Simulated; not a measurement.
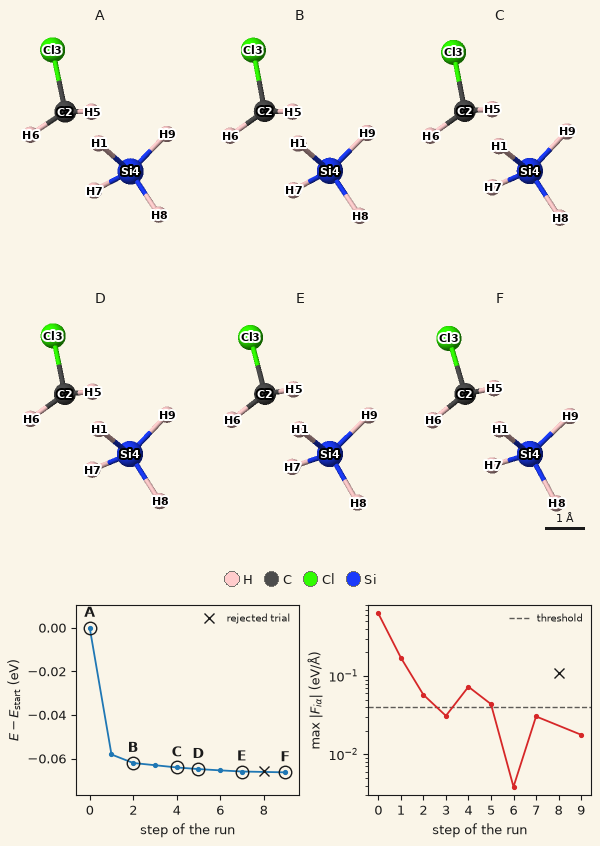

Frames of a constrained relaxation of CH6ClSi (multiplicity 2), marked on the history of the run. A ball-and-stick model, seen from a free direction.

The reaction that was planned forms H1–Si4 and breaks H1–C2 (atoms numbered from 1 in input order).

Theory: UKS PBE0-D4/def2-SVP.

The input:
```yaml
crystal:
  periodic: [false, false, false]
  atoms:
    - {symbol: H, position_ang: [0.050200, -0.056900, 0.063400]}
    - {symbol: C, position_ang: [-1.184000, -1.159700, 0.103400]}
    - {symbol: Cl, position_ang: [-2.388700, -0.663400, -1.020400]}
    - {symbol: Si, position_ang: [1.188300, 1.033500, -0.009900]}
    - {symbol: H, position_ang: [-1.525200, -1.108100, 1.126000]}
    - {symbol: H, position_ang: [-0.702700, -2.081900, -0.186000]}
    - {symbol: H, position_ang: [2.041800, 0.732000, -1.154800]}
    - {symbol: H, position_ang: [1.951200, 0.957900, 1.232900]}
    - {symbol: H, position_ang: [0.568900, 2.346700, -0.154500]}
basis:
  gaussian: {orbitals: def2-SVP}
magnetization: {spin_polarized: true, initial_magnetization: 1}
hamiltonian: {xc: pbe0, dispersion: d4}
relax: {f_tol: 0.04, max_steps: 150, escape_saddle: false, constraints: [{distance: [0, 3]}, {distance: [0, 1]}]}
```

Run as
```bash
dft run in.yaml --threads 4 --pin off --events-out ev --progress --plain --max-ram 9574MiB
```

What happens along the run?

The largest move after the best rigid fit is that of Cl3, 0.30 Å. Largest moves by element: Cl 0.30 Å, H 0.22 Å, Si 0.05 Å, C 0.04 Å. Among the contacts that change: Si4–H9 1.459 → 1.495 Å, Si4–H7 1.460 → 1.495 Å, C2–H5 1.079 → 1.094 Å. Among the angles between lasting bonds that change: H1–Si4–H8 107.5° → 110.6°, H5–C2–H6 115.8° → 118.1°, Cl3–C2–H5 112.6° → 114.6°. Over 8 accepted moves (9 points after the start) the energy falls by 0.066 eV. The largest force component left free by the constraints goes from 0.63 to 0.018 eV/Å. The line search rejected the trial step at point 8 of the run, counted from 0. The forces were under the threshold at step 3 (counted from 0), but the run went on from there. From step 0 to 2: Cl3 moves most (0.06 Å), energy −0.062 eV. From step 2 to 4: Cl3 moves most (0.13 Å), energy −0.002 eV. From step 4 to 5: Cl3 moves most (0.02 Å), energy −0.001 eV. From step 5 to 7: Cl3 moves most (0.09 Å), energy −0.001 eV. From step 7 to 9: Cl3 moves most (0.05 Å), energy 0.000 eV.

```
step  E − E(0), eV  largest force component, eV/Å      note
   0        0.0000                         0.6279          
   1       -0.0581                         0.1713          
   2       -0.0620                         0.0576          
   3       -0.0630                         0.0310          
   4       -0.0640                         0.0728          
   5       -0.0648                         0.0437          
   6       -0.0654                         0.0039          
   7       -0.0659                         0.0305          
   8       -0.0656                         0.1075  rejected
   9       -0.0663                         0.0178
```

Time and hardware: the PBE0-D4/def2-SVP run behind this (9 atoms in its input) needed 14 s on 4 threads of Arm Neoverse V1. The host was shared, so the time is rough. The program was a development build.
